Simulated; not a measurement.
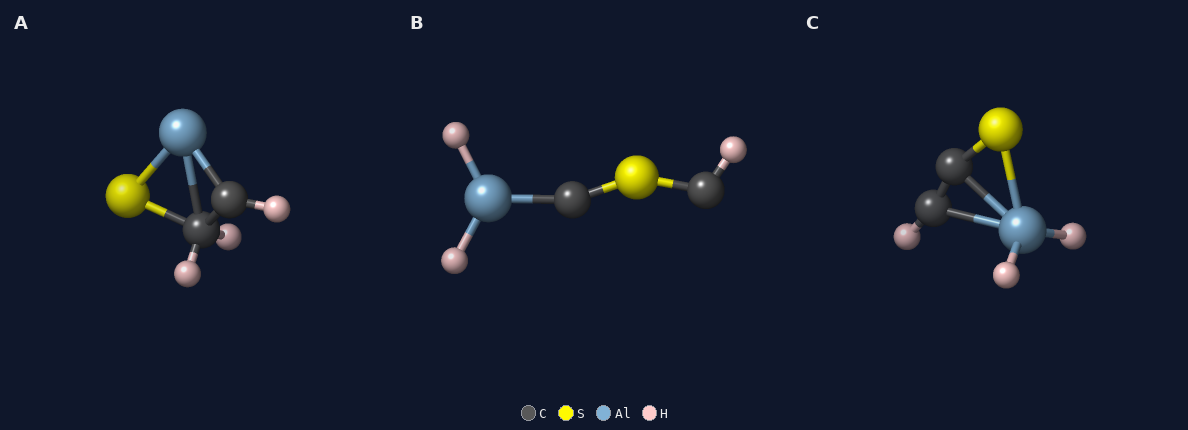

3 stationary structures of one formula. Geometries: PBE0-D4/def2-TZVP. Electronic energies: RHF-CCSD(T) (frozen core)/def2-TZVPP, without zero-point energy. No frequency run is at hand to confirm each as a minimum. Each is one conformer, not always the lowest.

Rank them by energy, lowest first.

Answer. C is lowest (Cs); A lies 25.7 kcal/mol above it, B lies 110.9 kcal/mol above it.

Time and hardware: 3 timed runs behind this (CCSD(T)/def2-TZVPP; inputs of 7 atoms) took 30 to 48 s of wall time each, on 2 threads of Arm Neoverse V2. The hosts were shared with other jobs. The program was a development build.
